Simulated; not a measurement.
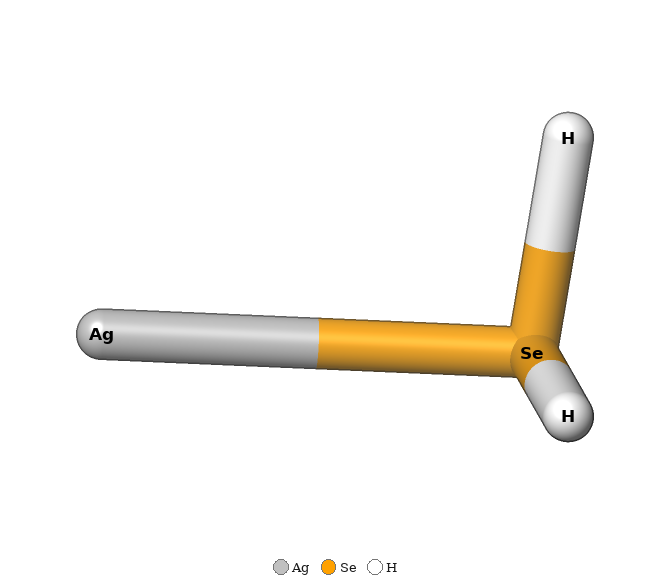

The species has charge +1 and is a spin singlet. Geometry: a pair of rigid molecules at a changed separation. Method: RKS PBE0-D4/def2-TZVPPD, core potentials on Ag.

### What is the LUMO energy (Kohn–Sham orbital)?

−8.12 eV.

### Give the HOMO energy (Kohn–Sham orbital) at this level.

−13.20 eV.

Cost: the PBE0-D4/def2-TZVPPD run behind this (4 atoms in its input) took 3.6 s of wall time on 2 threads of Arm Neoverse V1. The host was shared with other jobs. The program was a development build.
